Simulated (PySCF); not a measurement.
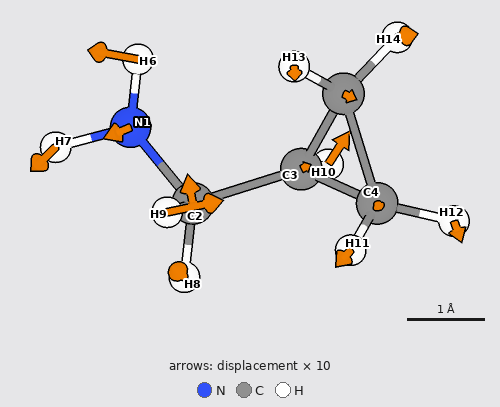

A relaxation of C$_{4}$H$_{9}$N. The starting structure is drawn; orange arrows show the displacements, magnified 10 times. The two geometries are superimposed by the best rigid fit.

Style: ball-and-stick. Shown at a tilt.

The start comes from MMFF94s.

The calculation used PySCF 2.14.0, density-fitted response routines, PBE0-D3(BJ)/def2-SVP geometry optimisation, gas phase. 

Question: Which element moves most?

Answer: Hydrogen: up to 0.095 Å, against 0.043 Å for nitrogen.

Question: What happened in the run?

Answer: The largest moves after the best rigid fit, 0.095 Å, are those of H atoms. Largest moves by element: H 0.095 Å, N 0.043 Å, C 0.043 Å. Near-neighbour distances that change, for instance: C–H 1.095 → 1.114 Å, C–C 1.493 → 1.505 Å, C–H 1.084 → 1.095 Å, C–N 1.454 → 1.448 Å. Bond angles that change, for instance: N–C–H 109.9° → 114.7°, C–C–H 111.7° → 107.9°, N–C–C 107.8° → 110.6°. Over 6 geometry steps the energy falls by 0.065 eV. The largest force component goes from 0.9 to 0.02 eV/Å. The run took of the order of 18 core-seconds on a shared host.
